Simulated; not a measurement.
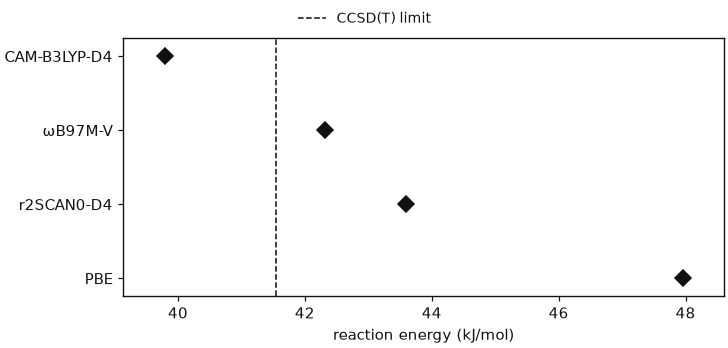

Electronic reaction energy of CH₆AlBO (OC[BH][AlH2]) + SiNH₄F (N[SiH2]F) → CH₆FNOSi (OCN[SiH2]F) + AlBH₄ ([BH2][AlH2]) (SMILES in brackets) at several levels (functionals in def2-TZVPP unless a basis is named), isolated molecules at PBE0-D4 triple-zeta geometries, minima by their frequencies, no zero-point or thermal terms. The line is frozen-core CCSD(T) at the basis limit (MP2 extrapolated from triple and quadruple zeta, plus CCSD(T) less MP2 in a smaller set). No dispersion term is added to PBE. The limit lies 4.5 kJ/mol from CCSD(T)/def2-TZVPP, so the line itself is uncertain by a part of that.

Q: What do zero-point energy and temperature add?

A: Zero-point change 1.0 kJ/mol; at 298.15 K and 1 bar the CCSD(T) limit plus thermal terms gives an enthalpy of reaction of 41.2 and a free energy of 46.8 kJ/mol (harmonic PBE0-D4 modes, ideal gas).

Q: Which level comes closest to the line (CCSD(T) limit), and which misses most?

A: Closest ωB97M-V (42.3 kJ/mol), against 41.6 kJ/mol; farthest PBE (48.0 kJ/mol).

Caveats: one conformer of each flexible molecule.
